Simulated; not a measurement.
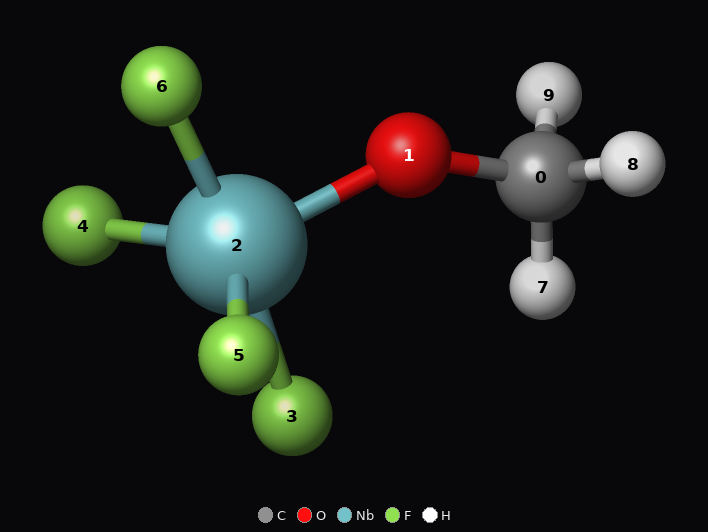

The structure as it stands in the input. Atoms are numbered from 0, in the order of the input.

Input file:

```yaml
crystal:
  periodic: [false, false, false]
  atoms:
    - {symbol: C, position_ang: [0.304754, -1.723295, 0.008086]}
    - {symbol: O, position_ang: [0.616451, -0.347955, 0.066273]}
    - {symbol: Nb, position_ang: [-0.129774, 1.318195, 0.004931]}
    - {symbol: F, position_ang: [-1.845222, 0.572333, -0.218030]}
    - {symbol: F, position_ang: [-0.315486, 2.076347, -1.672954]}
    - {symbol: F, position_ang: [-0.718189, 2.017683, 1.614016]}
    - {symbol: F, position_ang: [1.480065, 2.250004, 0.219003]}
    - {symbol: H, position_ang: [-0.772819, -1.849907, -0.122384]}
    - {symbol: H, position_ang: [0.626040, -2.195876, 0.937307]}
    - {symbol: H, position_ang: [0.837180, -2.168829, -0.833349]}
basis:
  gaussian: {orbitals: def2-SVP}
hamiltonian: {xc: {name: BLYP}}
md: {timestep: 1 fs, n_steps: 20, ensemble: nvt_langevin, temperature: 500, initial_velocities: maxwell_boltzmann, friction: 0.01, seed: 410}
```

It was started with:

```sh
dft run in.yaml --threads 4 --pin off --events-out ev --progress --plain --max-ram 11315MiB
```

Output (its end):

```
mean field -15546.24113004 eV, -571.3138239084 hartree, gradient 1.3e-5 eV, S^2 0.000000; 1 other end points of the search recorded, 0 dependent functions left out
the calculation of the forces begins
reference -15546.24156360 eV, -571.3138398414 hartree; 33, 33 occupied and 97, 97 virtual orbitals, 1344 factors
md step    20: t =    20.00 fs  T =   456.9 K  F+E_penalty+E_count = -15546.24113004 eV  E_kin = 0.590616 eV  (33 SCF iters)
Total energy: -15546.24156360 eV, -571.3138398414 hartree
Atom 0 at     0.262946    -1.759030     0.007729 Å, force     1.296707     0.249661     0.356781 eV/Å
Atom 1 at     0.720745    -0.398810     0.015766 Å, force    -0.829924     1.552937    -0.138343 eV/Å
Atom 2 at    -0.116578     1.313475     0.013910 Å, force     1.047076     0.949236     0.099049 eV/Å
Atom 3 at    -1.884864     0.615377    -0.173685 Å, force     0.315046    -0.071624     0.021328 eV/Å
Atom 4 at    -0.382763     2.220506    -1.634866 Å, force    -0.032791    -0.504104     0.412986 eV/Å
Atom 5 at    -0.637317     2.036217     1.696875 Å, force     0.244152    -0.423199    -0.614866 eV/Å
Atom 6 at     1.529867     2.343417     0.108467 Å, force    -0.903128    -0.740818     0.101306 eV/Å
Atom 7 at    -0.816953    -1.781558    -0.135861 Å, force    -0.684025    -0.179605     0.268062 eV/Å
Atom 8 at     0.630104    -2.153047     1.005435 Å, force    -0.521355    -0.412952    -0.905402 eV/Å
Atom 9 at     0.734477    -2.217303    -0.889555 Å, force     0.068242    -0.419531     0.399099 eV/Å
Dipole moment:     0.014129    -0.830333     0.011658 e Å
```

The calculation finished and met its thresholds.

Time and hardware: the calculation behind this (10 atoms in its input) needed 43 s on 4 threads of Arm Neoverse V1. The host was shared, so the time is rough. The program was a development build.
